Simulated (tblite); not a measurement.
**C2H10BNSi: dissociation calculation**

The run: dissociation calculation of C2H10BNSi. Method and program: GFN1-xTB, R-SCC (tblite 0.8.0).

The geometry comes from this level: PBE0-D4/def2-TZVP.

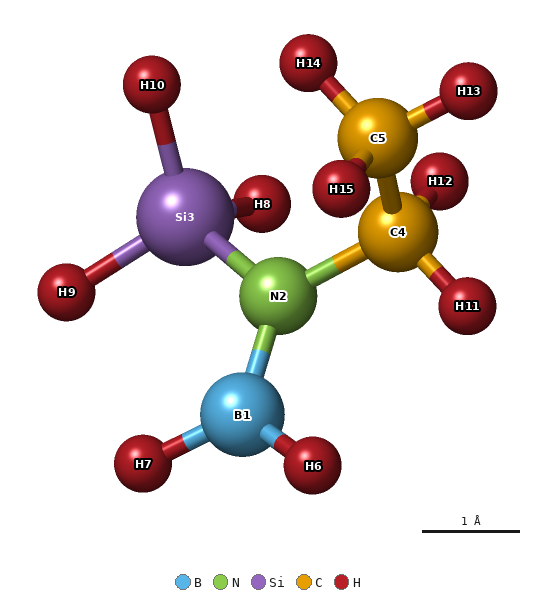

*The structure as given in the input (ball-and-stick view, seen at a tilt; atoms are numbered from 1 in the order of the input).*

Bond lengths as drawn: B–H 1.20 Å, B–N 1.40 Å, C–C 1.52 Å, C–H 1.09 to 1.10 Å, C–N 1.47 Å, H–Si 1.48 to 1.49 Å and N–Si 1.75 Å.

## Input (job.py)
```python
"""GFN1-xTB bond snapping energies"""
import json
import numpy as np
from tblite.interface import Calculator
from tblite.interface import symbols_to_numbers

symbols = list(map(str, np.loadtxt("geom.xyz", skiprows=2, usecols=0, dtype=str, ndmin=1)))
numbers = np.array(symbols_to_numbers(symbols))
positions = np.loadtxt("geom.xyz", skiprows=2, usecols=(1, 2, 3), ndmin=2) / 0.5291772

def run(atoms, charge, uhf):
    xtb = Calculator("GFN1-xTB", numbers[atoms], positions[atoms], charge=charge, uhf=uhf)
    xtb.set("verbosity", 0)
    return xtb.singlepoint()

result = run(list(range(len(numbers))), 0, 0)
a, b = [0, 1, 2, 3, 4, 5, 6, 7, 8, 9, 10, 12, 13, 14], [11]  # atoms on either side of the bond
channels = [[0, 1, 0, 1], [1, 0, -1, 0]]  # charge and unpaired electrons of a, then of b
print(f"whole molecule: E = {result.get('energy'):.8f} Eh")
print("fragment a:", " ".join(symbols[i] for i in a), "  fragment b:", " ".join(symbols[i] for i in b))
de = []
for qa, na, qb, nb in channels:
    ea, eb = run(a, qa, na).get("energy"), run(b, qb, nb).get("energy")
    de.append(float(ea + eb - result.get("energy")))
    print(f"a({qa:+d}, {na}) + b({qb:+d}, {nb}): E(a) = {ea:.6f}, E(b) = {eb:.6f} Eh, snapping energy {de[-1] * 27.211386:.3f} eV")
out = {k: np.asarray(result.get(k)).tolist() for k in ("energy", "gradient", "charges", "dipole", "orbital-energies", "orbital-occupations")}
out.update(symbols=symbols, positions=(positions * 0.529177210903).tolist(), snap=de)
json.dump(out, open("results.json", "w"))
```

## File geom.xyz
```
15

B      0.978500     1.611700    -0.041400
N      0.565400     0.284700     0.089100
Si     0.914500    -0.671600     1.511900
C     -0.178200    -0.383100    -0.984300
C     -1.680400    -0.268400    -0.809100
H      0.741800     2.198900    -1.061200
H      1.563300     2.140100     0.859800
H      1.755900    -1.836800     1.124800
H      1.616000     0.173000     2.503200
H     -0.343300    -1.210700     2.096900
H      0.121900     0.061800    -1.935800
H      0.113800    -1.439400    -1.024300
H     -2.201800    -0.788700    -1.616100
H     -2.004600    -0.702800     0.139200
H     -1.984800     0.780400    -0.823200
```

Launched with:
```bash
python job.py
```

## Output
```
whole molecule: E = -16.09886580 Eh
fragment a: B N Si C C H H H H H H H H H   fragment b: H
a(+0, 1) + b(+0, 1): E(a) = -15.474491, E(b) = -0.401429 Eh, snapping energy 6.067 eV
a(+1, 0) + b(-1, 0): E(a) = -14.993221, E(b) = -0.567809 Eh, snapping energy 14.635 eV
```

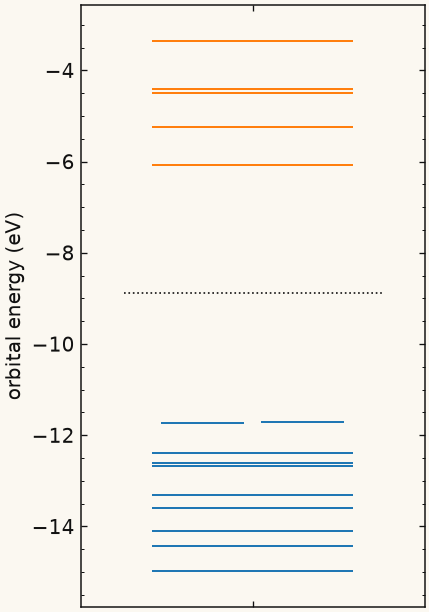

*Orbital energies near the frontier; the dotted line parts filled from empty levels, and levels within 0.02 eV of each other stand side by side.*

Highest filled −11.71 eV, lowest empty −6.07 eV, 5.64 eV apart.

## Results in brief

```tsv
quantity	value
outcome	converged
total energy	−16.098866 hartree
basis functions	45
largest force	1.174 eV/Å
HOMO	−11.71 eV
LUMO	−6.07 eV
dipole moment	1.74 D
hardware	1 thread of Intel Xeon @ 2.50GHz (Skylake/Cascade Lake), 189 GiB of memory available, shared host
peak memory	0.07 GiB
```

Run time: the tblite run behind this (15 atoms in its input) took 0.31 s of wall time on one thread of Intel Xeon at 2.5 GHz (Skylake/Cascade Lake). The machine was shared, so the time is rough.
